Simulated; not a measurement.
```xyz
4

C    -0.0789   -1.0127    0.3260
Cl    0.4944    1.4280   -1.4690
Ge    1.4934    0.1612   -0.0036
N    -0.9172   -1.7679    0.6092
```

Geometry: PBE0-D3(BJ)/def2-SVP.

All numbers below come from isolated molecule in a Gaussian basis; Kohn-Sham density functional theory, functional PBE0.

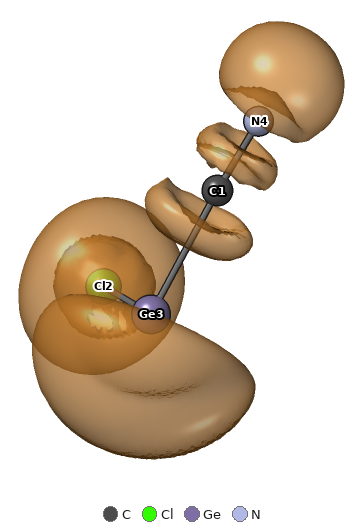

CClGeN. Isosurface of the ELF at 0.8 (orange), seen at an oblique angle. Core shells and regions of very low density are left out.

Where are the electrons localised?

The ELF exceeds this value in one region between bonded C–N atoms (shared pairs), one lobe of the valence shell of C pointing towards Ge (polar bonds), one lobe on Ge, pointing away from the bonds (lone pairs), one lobe on N, pointing away from the bonds (lone pairs) and one region wrapped around Cl (its valence shell).

Values along some short contacts:
C–N (1.16 Å): the ELF peaks at about 0.85 between the atoms: a short, multiple covalent bond. C–Ge (1.99 Å): the ELF peaks at about 0.95 in the valence shell of C, 0.7 Å from its nucleus, and is about 0.65 at the midpoint.

Cost: the run behind this (4 atoms in its input) needed 4.2 s of wall time on one thread of Intel Xeon 6975P-C (Granite Rapids). The command was `dft run input.yaml --threads 1 --pin off --max-ram 2610MiB --events-out events.jsonl --progress --plain --runs-dir runs`. The host was shared with other jobs. The program was a development build.
